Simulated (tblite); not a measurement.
Run report: C$_{5}$H$_{10}$N, geometry relaxation (part 1 of 4)

- system: C$_{5}$H$_{10}$N, multiplicity 2
- method: GFN2-xTB geometry optimisation, gas phase (tblite 0.8.0)

It belongs to a series of runs on one base structure; here: H removed from sp2 C.

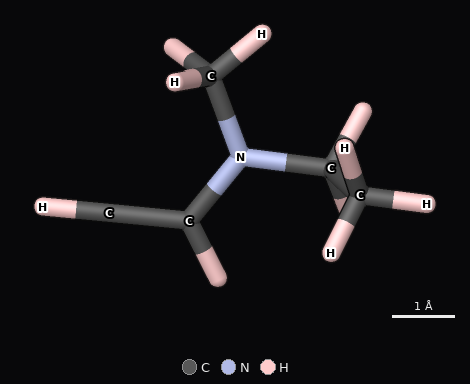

**Figure 1.** The input geometry (stick view, seen at a tilt). Bond lengths as drawn: C–C 1.30 to 1.53 Å, C–H 1.06 to 1.10 Å and C–N 1.38 to 1.48 Å.

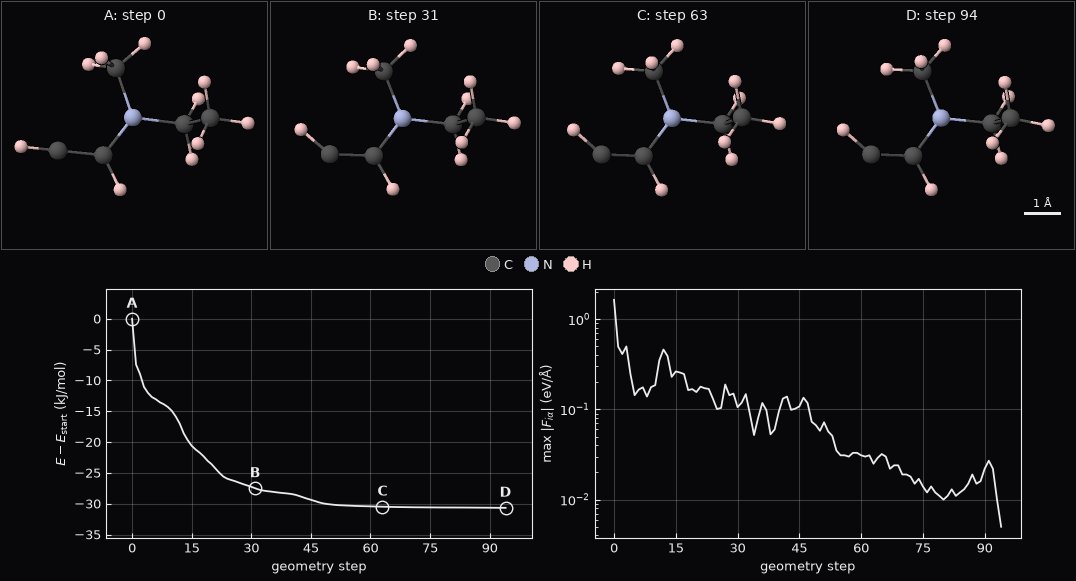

**Figure 2.** Frames of the relaxation (ball-and-stick view, seen at a tilt) above the curves, on which the letters mark them (steps are counted from 0).

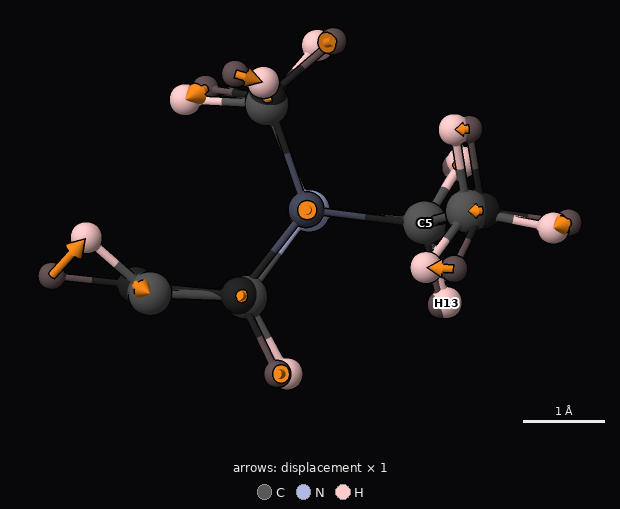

**Figure 3.** Start (faint) and end (solid) with the displacements as orange arrows, at true length (ball-and-stick view, seen at a tilt). The two geometries are laid on each other by the best rigid fit. The energy falls by 30.7 kJ/mol in 94 geometry steps. Largest force component: 1.6 eV/Å at the start, 0.005 eV/Å at the end. H7 moves most after the best rigid fit: 0.68 Å. Largest moves by element: H 0.68 Å, N 0.33 Å, C 0.30 Å. Among the contacts that change: N3–C5 1.477 → 1.445 Å, C2–N3 1.376 → 1.405 Å, N3–C4 1.471 → 1.442 Å, C4–H10 1.080 → 1.097 Å. Among the angles that change: C2–C1–H7 178.8° → 139.9°, C2–N3–C4 122.8° → 116.3°, C1–C2–N3 122.9° → 128.3°. (Atoms are counted from 1 in the order of the input.)

The input that produced these results follows, with the program's output.

The input:
```
{"job": {"kind": "relax", "xc": "GFN2-xTB", "basis": "xTB"}, "charge": 0, "multiplicity": 2}
C      2.145400    -0.574500    -1.510200
C      1.102000    -0.926600    -0.818500
N      0.468300    -0.080100     0.062300
C      0.848800     1.331200     0.223200
C     -0.724200    -0.514200     0.818800
C     -2.000200    -0.185700     0.042800
H      2.983900    -0.275600    -2.088700
H      0.711900    -1.933500    -0.874800
H      1.893600     1.390700     0.572600
H      0.741900     1.867800    -0.708300
H      0.224300     1.831800     0.973600
H     -0.750700    -0.034200     1.798000
H     -0.682800    -1.590600     1.011700
H     -2.869100    -0.515700     0.606600
H     -2.089800     0.900800    -0.126400
H     -2.011000    -0.682700    -0.917000
```

The first line tells a small driver script what to run in tblite; the rest is the geometry in Å.

Run as:
```bash
OMP_NUM_THREADS=1 python <driver script> task.json out
```

The program's output:
```
step      E/eV     max force
  0    -505.73221    2.165
  1    -505.80913    0.728
  2    -505.82517    0.475
  3    -505.84682    0.529
  4    -505.85684    0.313
  5    -505.86394    0.187
  6    -505.86766    0.234
  7    -505.87266    0.204
  8    -505.87598    0.172
  9    -505.88056    0.211
 10    -505.88703    0.265
 11    -505.89664    0.451
 12    -505.90858    0.573
 13    -505.92491    0.482
 14    -505.93633    0.302
 15    -505.94572    0.279
 16    -505.95210    0.283
 17    -505.95722    0.279
 18    -505.96338    0.187
 19    -505.97101    0.178
 20    -505.97663    0.195
 21    -505.98414    0.197
 22    -505.99142    0.238
 23    -505.99767    0.237
 24    -506.00125    0.151
 25    -506.00339    0.118
 26    -506.00548    0.129
 27    -506.00793    0.229
 28    -506.01034    0.180
 29    -506.01252    0.179
 30    -506.01469    0.133
 31    -506.01721    0.182
 32    -506.01959    0.213
 33    -506.02107    0.122
 34    -506.02201    0.068
 35    -506.02279    0.116
 36    -506.02368    0.165
 37    -506.02453    0.140
 38    -506.02525    0.065
 39    -506.02588    0.066
 40    -506.02670    0.130
 41    -506.02802    0.192
 42    -506.03000    0.199
 43    -506.03235    0.124
 44    -506.03455    0.126
 45    -506.03653    0.141
 46    -506.03862    0.181
 47    -506.04078    0.144
 48    -506.04249    0.087
 49    -506.04359    0.070
 50    -506.04438    0.074
 51    -506.04508    0.073
 52    -506.04563    0.058
 53    -506.04590    0.056
 54    -506.04623    0.042
 55    -506.04649    0.038
 56    -506.04681    0.039
 57    -506.04704    0.044
 58    -506.04723    0.043
 59    -506.04739    0.039
 60    -506.04758    0.038
 61    -506.04781    0.041
 62    -506.04803    0.040
 63    -506.04819    0.033
 64    -506.04834    0.032
 65    -506.04850    0.033
 66    -506.04865    0.030
 67    -506.04877    0.023
 68    -506.04887    0.027
 69    -506.04897    0.027
 70    -506.04907    0.020
 71    -506.04914    0.019
 72    -506.04920    0.021
 73    -506.04924    0.018
 74    -506.04930    0.019
 75    -506.04935    0.018
 76    -506.04941    0.014
 77    -506.04946    0.019
 78    -506.04949    0.018
 79    -506.04951    0.014
 80    -506.04953    0.011
 81    -506.04955    0.013
 82    -506.04958    0.019
 83    -506.04960    0.016
 84    -506.04963    0.014
 85    -506.04967    0.015
 86    -506.04971    0.021
 87    -506.04976    0.026
 88    -506.04981    0.021
 89    -506.04985    0.019
 90    -506.04990    0.023
 91    -506.04997    0.031
 92    -506.05003    0.027
 93    -506.05006    0.012
 94    -506.05007    0.005
```

Trajectory as extended XYZ (Å, eV, eV/Å), 50 of the 95 frames kept, from step=0 to step=94:
```
16
Properties=species:S:1:pos:R:3:forces:R:3 step=0 energy=-505.73221
C     2.1454   -0.5745   -1.5102    0.3100  -0.0950  -0.3520
C     1.1020   -0.9266   -0.8185    0.9430   0.7840  -0.3580
N     0.4683   -0.0801    0.0623   -1.3140   0.5070   1.6440
C     0.8488    1.3312    0.2232    0.1570  -0.9180   0.2930
C    -0.7242   -0.5142    0.8188    0.5480   0.1180  -0.7840
C    -2.0002   -0.1857    0.0428   -0.2230   0.4660   0.2170
H     2.9839   -0.2756   -2.0887   -0.4380  -0.1210   0.2860
H     0.7119   -1.9335   -0.8748   -0.3210  -0.1510   0.1820
H     1.8936    1.3907    0.5726   -0.2110   0.0010  -0.2470
H     0.7419    1.8678   -0.7083    0.1020   0.1410  -0.3760
H     0.2243    1.8318    0.9736    0.0610  -0.3830  -0.2000
H    -0.7507   -0.0342    1.7980    0.1370   0.1900  -0.0200
H    -0.6828   -1.5906    1.0117    0.1460  -0.0150  -0.2090
H    -2.8691   -0.5157    0.6066   -0.0680   0.0220   0.0190
H    -2.0898    0.9008   -0.1264    0.0860  -0.4700   0.0810
H    -2.0110   -0.6827   -0.9170    0.0840  -0.0760  -0.1750
16
Properties=species:S:1:pos:R:3:forces:R:3 step=2 energy=-505.82517
C     2.1533   -0.5769   -1.5194   -0.3880  -0.2070   0.1790
C     1.1142   -0.9061   -0.8169    0.1300   0.2980   0.1260
N     0.4496   -0.0738    0.0927    0.2400  -0.0880   0.1460
C     0.8490    1.3123    0.2282   -0.0550  -0.0630  -0.0890
C    -0.7175   -0.5112    0.8062   -0.1900  -0.0110   0.0640
C    -2.0060   -0.1793    0.0456   -0.0660  -0.1190  -0.0350
H     2.9763   -0.2770   -2.0838    0.1560   0.1180  -0.1050
H     0.7052   -1.9312   -0.8692   -0.0460   0.4120   0.1750
H     1.8897    1.3896    0.5660   -0.0250  -0.0880  -0.1480
H     0.7455    1.8683   -0.7149    0.0960  -0.1790   0.0280
H     0.2264    1.8210    0.9681    0.0060  -0.2180  -0.0550
H    -0.7469   -0.0302    1.7949    0.0670   0.0560  -0.1330
H    -0.6781   -1.5901    1.0044    0.1220   0.0490  -0.2300
H    -2.8714   -0.5149    0.6076   -0.0850   0.0150   0.0480
H    -2.0878    0.8915   -0.1245    0.0160  -0.0150   0.0200
H    -2.0090   -0.6831   -0.9195    0.0230   0.0370   0.0080
16
Properties=species:S:1:pos:R:3:forces:R:3 step=4 energy=-505.85684
C     2.1492   -0.5859   -1.5245   -0.1890  -0.0580   0.0730
C     1.1166   -0.8815   -0.7996    0.1560  -0.2170  -0.1630
N     0.4572   -0.0773    0.1174    0.1430   0.0030   0.0400
C     0.8459    1.3003    0.2250    0.1040   0.2170  -0.0070
C    -0.7263   -0.5105    0.8041    0.0270  -0.0370   0.0230
C    -2.0132   -0.1840    0.0447    0.0260  -0.0100   0.0070
H     2.9768   -0.2714   -2.0840   -0.0060   0.1000   0.0310
H     0.6985   -1.9008   -0.8538   -0.0560   0.2450   0.1410
H     1.8866    1.3828    0.5526    0.0820  -0.0720  -0.0560
H     0.7534    1.8558   -0.7168   -0.0210  -0.1670  -0.0730
H     0.2273    1.8013    0.9623   -0.0990   0.0140   0.1020
H    -0.7409   -0.0243    1.7848   -0.0630   0.0280   0.0440
H    -0.6676   -1.5871    0.9850    0.0260  -0.0650  -0.0990
H    -2.8785   -0.5136    0.6113   -0.0530  -0.0090  -0.0050
H    -2.0858    0.8862   -0.1222   -0.0380   0.0620  -0.0040
H    -2.0067   -0.6811   -0.9205   -0.0400  -0.0350  -0.0540
16
Properties=species:S:1:pos:R:3:forces:R:3 step=6 energy=-505.86766
C     2.1456   -0.5903   -1.5286   -0.0150  -0.0370  -0.0610
C     1.1208   -0.8812   -0.7966    0.0530   0.0840   0.0130
N     0.4677   -0.0782    0.1290    0.0510   0.0310   0.0320
C     0.8493    1.3050    0.2248    0.0070  -0.0090   0.0840
C    -0.7268   -0.5116    0.8038    0.1170   0.0240  -0.0240
C    -2.0149   -0.1858    0.0443    0.0230   0.0400  -0.0260
H     2.9743   -0.2643   -2.0806   -0.0130   0.1140   0.0460
H     0.6913   -1.8801   -0.8406   -0.1510  -0.1660   0.0670
H     1.8907    1.3770    0.5448    0.1150   0.0200  -0.0060
H     0.7550    1.8427   -0.7227   -0.0520  -0.0620  -0.1140
H     0.2229    1.7951    0.9652    0.0000   0.0710   0.0320
H    -0.7424   -0.0211    1.7834   -0.0780  -0.0480   0.0340
H    -0.6623   -1.5896    0.9725   -0.0040  -0.0480  -0.0280
H    -2.8835   -0.5135    0.6120    0.0340   0.0000  -0.0480
H    -2.0873    0.8869   -0.1214   -0.0360  -0.0040  -0.0020
H    -2.0082   -0.6820   -0.9234   -0.0490  -0.0100   0.0010
16
Properties=species:S:1:pos:R:3:forces:R:3 step=8 energy=-505.87598
C     2.1417   -0.5974   -1.5377    0.0090  -0.0840  -0.0970
C     1.1258   -0.8786   -0.7923   -0.1050  -0.0050   0.0880
N     0.4817   -0.0767    0.1418   -0.0260  -0.0120   0.0690
C     0.8542    1.3099    0.2289    0.0100  -0.0690  -0.0160
C    -0.7201   -0.5119    0.8023   -0.0300   0.0120  -0.0150
C    -2.0135   -0.1852    0.0420    0.0500   0.0110  -0.0240
H     2.9714   -0.2480   -2.0739   -0.0080   0.1370   0.0520
H     0.6743   -1.8720   -0.8234   -0.0330  -0.1040   0.0000
H     1.9024    1.3740    0.5372   -0.0090   0.1140   0.0010
H     0.7523    1.8252   -0.7348   -0.0330  -0.0160   0.0540
H     0.2197    1.7956    0.9702    0.1390   0.0720  -0.0720
H    -0.7499   -0.0227    1.7846   -0.0350  -0.1140  -0.0180
H    -0.6579   -1.5945    0.9591   -0.0060   0.0530   0.0110
H    -2.8847   -0.5134    0.6087    0.1030   0.0030  -0.0400
H    -2.0914    0.8879   -0.1212   -0.0080  -0.0200  -0.0140
H    -2.0134   -0.6834   -0.9258   -0.0190   0.0240   0.0210
16
Properties=species:S:1:pos:R:3:forces:R:3 step=10 energy=-505.88703
C     2.1323   -0.6163   -1.5557   -0.0910  -0.1560  -0.0280
C     1.1263   -0.8797   -0.7837   -0.0620  -0.1570  -0.0250
N     0.4984   -0.0760    0.1625    0.0180  -0.1120   0.0480
C     0.8628    1.3122    0.2329    0.0350  -0.0380  -0.1210
C    -0.7135   -0.5116    0.7993   -0.1580  -0.0260   0.0130
C    -2.0063   -0.1825    0.0366    0.0040  -0.0160  -0.0270
H     2.9660   -0.2126   -2.0590   -0.1750   0.1010   0.1720
H     0.6499   -1.8727   -0.8020    0.1700   0.1500  -0.0650
H     1.9176    1.3818    0.5284   -0.1270   0.1390  -0.0220
H     0.7444    1.8014   -0.7456    0.0140   0.0450   0.1560
H     0.2287    1.8062    0.9711    0.1860   0.0460  -0.1000
H    -0.7643   -0.0364    1.7865    0.0230  -0.0770   0.0050
H    -0.6539   -1.5967    0.9442   -0.0110   0.0710   0.0270
H    -2.8758   -0.5134    0.6007    0.0590  -0.0240   0.0530
H    -2.0979    0.8886   -0.1227    0.0510   0.0260  -0.0370
H    -2.0223   -0.6834   -0.9278    0.0640   0.0290  -0.0510
16
Properties=species:S:1:pos:R:3:forces:R:3 step=12 energy=-505.90858
C     2.1110   -0.6583   -1.5867   -0.1040  -0.0680   0.0660
C     1.1221   -0.8902   -0.7725    0.0640  -0.1820  -0.1430
N     0.5233   -0.0828    0.1963    0.1170  -0.1350  -0.0100
C     0.8775    1.3095    0.2327    0.0240   0.0300  -0.1080
C    -0.7114   -0.5116    0.7950   -0.0680  -0.0460   0.0290
C    -1.9935   -0.1774    0.0251   -0.0940  -0.0180  -0.0260
H     2.9421   -0.1478   -2.0203   -0.4620  -0.0470   0.3350
H     0.6234   -1.8760   -0.7772    0.2880   0.2670  -0.1270
H     1.9331    1.4089    0.5152   -0.1160   0.0380  -0.0780
H     0.7311    1.7713   -0.7516    0.0620   0.1200   0.0430
H     0.2606    1.8308    0.9635    0.0600  -0.0300  -0.0130
H    -0.7867   -0.0671    1.7912    0.0750   0.0740   0.0660
H    -0.6508   -1.5952    0.9270   -0.0470  -0.0520   0.0190
H    -2.8539   -0.5156    0.5908   -0.0930  -0.0530   0.1660
H    -2.1040    0.8911   -0.1285    0.1190   0.0830  -0.0560
H    -2.0315   -0.6808   -0.9344    0.1740   0.0190  -0.1620
16
Properties=species:S:1:pos:R:3:forces:R:3 step=13 energy=-505.92491
C     2.1002   -0.6779   -1.5972   -0.0990  -0.0160   0.0830
C     1.1185   -0.8994   -0.7713    0.0950  -0.0360  -0.0830
N     0.5316   -0.0902    0.2071    0.1250  -0.0450  -0.0220
C     0.8826    1.3053    0.2285   -0.0010   0.0540  -0.0010
C    -0.7145   -0.5121    0.7940    0.0910  -0.0370   0.0140
C    -1.9899   -0.1752    0.0193   -0.1060  -0.0090  -0.0030
H     2.9199   -0.1233   -1.9952   -0.3910  -0.0310   0.2810
H     0.6246   -1.8780   -0.7764    0.1610   0.0920  -0.1030
H     1.9329    1.4258    0.5105    0.0100  -0.0680  -0.1030
H     0.7269    1.7679   -0.7482    0.0500   0.1150  -0.1410
H     0.2807    1.8430    0.9564   -0.0880  -0.0790   0.0810
H    -0.7930   -0.0808    1.7946    0.0730   0.1590   0.0720
H    -0.6529   -1.5933    0.9257   -0.0660  -0.1460  -0.0080
H    -2.8437   -0.5180    0.5911   -0.1490  -0.0370   0.1370
H    -2.1022    0.8935   -0.1331    0.1170   0.0690  -0.0460
H    -2.0294   -0.6782   -0.9403    0.1800   0.0160  -0.1570
16
Properties=species:S:1:pos:R:3:forces:R:3 step=15 energy=-505.94572
C     2.0831   -0.7034   -1.6088    0.0400   0.0860  -0.0290
C     1.1176   -0.9066   -0.7671   -0.0410   0.0650   0.1080
N     0.5496   -0.0992    0.2250   -0.0420   0.0960  -0.0140
C     0.8883    1.3030    0.2233   -0.0430   0.0440   0.0120
C    -0.7134   -0.5147    0.7935    0.1240  -0.0060   0.0350
C    -1.9908   -0.1746    0.0129    0.0370  -0.0020   0.0320
H     2.8784   -0.0915   -1.9538   -0.1390   0.0760   0.1250
H     0.6278   -1.8716   -0.7748   -0.0660  -0.2640  -0.0600
H     1.9361    1.4383    0.4960    0.1150  -0.1100  -0.0900
H     0.7254    1.7638   -0.7541    0.0060   0.0400  -0.1330
H     0.2965    1.8481    0.9534   -0.1460  -0.1030   0.0890
H    -0.7960   -0.0869    1.7991    0.0700   0.1130  -0.0400
H    -0.6561   -1.5987    0.9178   -0.0670  -0.0810   0.0080
H    -2.8409   -0.5215    0.5968   -0.0390   0.0330  -0.0460
H    -2.0947    0.8982   -0.1397    0.0750  -0.0420  -0.0070
H    -2.0186   -0.6737   -0.9539    0.1150   0.0520   0.0100
16
Properties=species:S:1:pos:R:3:forces:R:3 step=17 energy=-505.95722
C     2.0664   -0.7216   -1.6184    0.1230   0.2470  -0.0390
C     1.1150   -0.9135   -0.7589   -0.1340  -0.1190   0.0900
N     0.5632   -0.1005    0.2376   -0.1510   0.0270  -0.0580
C     0.8921    1.3078    0.2193   -0.0190  -0.0320  -0.0400
C    -0.7051   -0.5180    0.7959   -0.0720   0.0190   0.0370
C    -1.9872   -0.1744    0.0100    0.1490  -0.0080   0.0440
H     2.8391   -0.0555   -1.9126   -0.0460   0.0590   0.0430
H     0.6254   -1.8815   -0.7756   -0.0720  -0.1500   0.0250
H     1.9473    1.4406    0.4779   -0.0190  -0.0730  -0.0800
H     0.7238    1.7607   -0.7677   -0.0170  -0.0300   0.0720
H     0.2986    1.8466    0.9582   -0.0290  -0.1150  -0.0400
H    -0.7950   -0.0846    1.8011    0.0780   0.0270  -0.0910
H    -0.6630   -1.6083    0.9116    0.0050   0.1040   0.0400
H    -2.8408   -0.5220    0.5971    0.0920   0.0780  -0.1780
H    -2.0844    0.9002   -0.1455    0.0500  -0.0880   0.0370
H    -2.0030   -0.6670   -0.9641    0.0630   0.0540   0.1370
16
Properties=species:S:1:pos:R:3:forces:R:3 step=19 energy=-505.97101
C     2.0625   -0.7107   -1.6112   -0.0960   0.0350   0.0690
C     1.1064   -0.9236   -0.7566    0.0120  -0.1110  -0.1010
N     0.5496   -0.0978    0.2244   -0.0250  -0.1260  -0.0790
C     0.8877    1.3088    0.2155   -0.0030  -0.1160  -0.0450
C    -0.7046   -0.5182    0.8009   -0.0810   0.0230   0.0100
C    -1.9783   -0.1748    0.0147    0.0330   0.0260  -0.0090
H     2.8302   -0.0452   -1.9023    0.0590   0.1680   0.0100
H     0.6306   -1.9059   -0.7879   -0.0200   0.1130   0.1140
H     1.9469    1.4316    0.4706   -0.0910  -0.0570  -0.0510
H     0.7239    1.7724   -0.7677   -0.0410  -0.0500   0.0820
H     0.2896    1.8352    0.9605    0.0390  -0.0780  -0.0660
H    -0.7829   -0.0735    1.7977    0.0310   0.0380   0.0460
H    -0.6703   -1.6074    0.9226    0.0650   0.0920   0.0470
H    -2.8391   -0.5169    0.5881    0.0160   0.0270  -0.0980
H    -2.0729    0.8959   -0.1451    0.0460   0.0500   0.0430
H    -1.9868   -0.6609   -0.9584    0.0570  -0.0360   0.0260
16
Properties=species:S:1:pos:R:3:forces:R:3 step=21 energy=-505.98414
C     2.0467   -0.7054   -1.6105    0.0580   0.1270   0.0010
C     1.0960   -0.9427   -0.7533    0.1060   0.0230  -0.1650
N     0.5425   -0.1065    0.2180    0.0710  -0.1130  -0.0700
C     0.8853    1.2986    0.2062   -0.0160  -0.1460  -0.0160
C    -0.7064   -0.5171    0.8072    0.0700   0.0230   0.0190
C    -1.9641   -0.1721    0.0157   -0.0920   0.0770  -0.0720
H     2.8007    0.0010   -1.8655   -0.0950   0.0010   0.0500
H     0.6273   -1.9257   -0.7859   -0.0280   0.0960   0.1240
H     1.9460    1.4210    0.4473   -0.0460  -0.0670   0.0160
H     0.7186    1.7730   -0.7685   -0.0980  -0.0700  -0.0110
H     0.2893    1.8165    0.9571    0.0610  -0.0220  -0.0300
H    -0.7695   -0.0614    1.7975   -0.0250   0.0340   0.1260
H    -0.6737   -1.6027    0.9308    0.0570  -0.0160   0.1010
H    -2.8340   -0.5094    0.5692   -0.1000  -0.0290   0.0020
H    -2.0531    0.8957   -0.1439    0.0310   0.1790   0.0210
H    -1.9592   -0.6538   -0.9556    0.0480  -0.0960  -0.0970
16
Properties=species:S:1:pos:R:3:forces:R:3 step=23 energy=-505.99767
C     2.0332   -0.6939   -1.6143    0.1690   0.1360  -0.0960
C     1.0916   -0.9602   -0.7568    0.0210   0.1170  -0.0210
N     0.5436   -0.1229    0.2139    0.0410   0.0180   0.0470
C     0.8835    1.2788    0.1950   -0.0100  -0.0280   0.0060
C    -0.7048   -0.5147    0.8148    0.0800  -0.0080   0.0070
C    -1.9538   -0.1646    0.0111   -0.0620   0.0510  -0.0440
H     2.7629    0.0566   -1.8216   -0.1210  -0.0830   0.0180
H     0.6164   -1.9348   -0.7687    0.0140  -0.0610   0.0030
H     1.9446    1.4044    0.4203    0.0390  -0.0550   0.0580
H     0.7054    1.7610   -0.7720   -0.1260  -0.0860  -0.0900
H     0.2941    1.7939    0.9514    0.0640   0.0150   0.0180
H    -0.7587   -0.0481    1.8038   -0.0340  -0.0220   0.0250
H    -0.6711   -1.5983    0.9414   -0.0140  -0.0680   0.1490
H    -2.8346   -0.5027    0.5473   -0.0820  -0.0110   0.0110
H    -2.0313    0.9067   -0.1411    0.0030   0.0950  -0.0220
H    -1.9285   -0.6522   -0.9588    0.0170  -0.0090  -0.0700
```

The GFN2-xTB geometry optimisation behind this (16 atoms in its input) took 0.42 s on one thread of Arm Neoverse V1, with a peak memory of 0.18 GiB. The host was shared with other jobs, which can slow a run.
